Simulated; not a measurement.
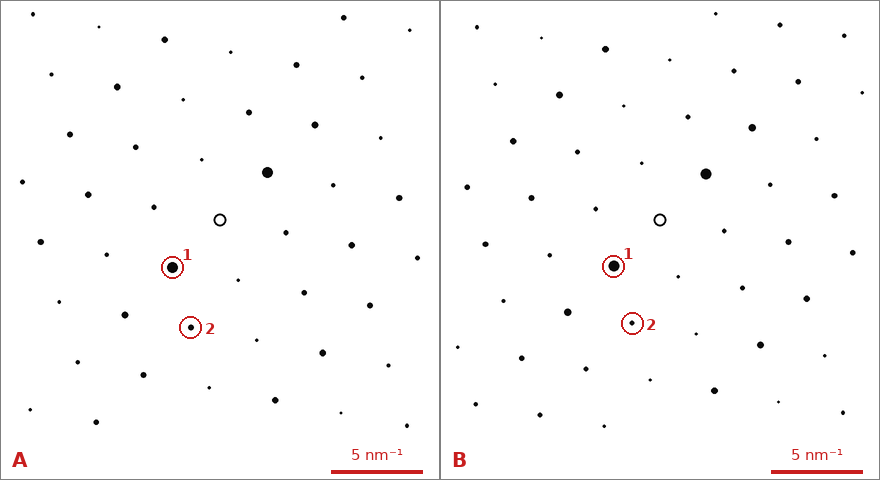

Kinematic electron diffraction patterns (120 kV, B = 0.5 Å², same scale) along [101] of the run's own cell, for the start and the end of one relaxation of Sb2W with the program, DFT PBE, scalar-relativistic, plane waves, PAW. k mesh 12×12×6. The start is a generated model structure, and the relaxation ends in the nearest stationary point of its symmetry, not necessarily the ground state. Spot 1 is -1 0 1 and spot 2 is -1 -1 1 in both.

Start structure:

```yaml
crystal:
  lattice:
    - [3.50503, 0.00000, 0.00000]
    - [-1.75251, 3.03544, 0.00000]
    - [0.00000, 0.00000, 7.02417]
  atoms:
    - { symbol: W, position: [0.00000, 0.00000, 0.00000] }
    - { symbol: Sb, position: [0.33333, 0.66667, 0.27690] }
    - { symbol: Sb, position: [0.66667, 0.33333, 0.72310] }
```

Q: Which pattern belongs to the start structure, and which to the relaxed one?

A: B is the start: its cell gives d(1) = 2.786 Å, d(2) = 1.700 Å and an angle of 29.8°. A is the relaxed structure, with d(1) = 2.706 Å (-2.9 %), d(2) = 1.630 Å (-4.1 %) and 29.9°.

Q: What did the relaxation do to the structure and the energy?

A: The volume changed by -0.0 % to 24.91 Å³ an atom; with the mean shift removed, the atoms moved by up to 0.12 Å relative to the cell; the space group stayed P-3m1 (No. 164); the free energy fell by 16 meV an atom. Relaxed cell: a = 3.334 Å, b = 3.334 Å, c = 7.763 Å, α = 90.00°, β = 90.00°, γ = 120.00°.

Cost: the PBE fixed-volume relaxation behind this (3 atoms in its input) took 27 s on 2 threads of Intel Xeon 6975P-C (Granite Rapids), with a peak memory of 0.54 GiB. Launch command: `dft run input.yaml --threads 2 --pin off --max-ram 2662MiB --backend cpu --events-out ev --progress --plain --runs-dir out`. The host was shared with other jobs. The program was a development build.
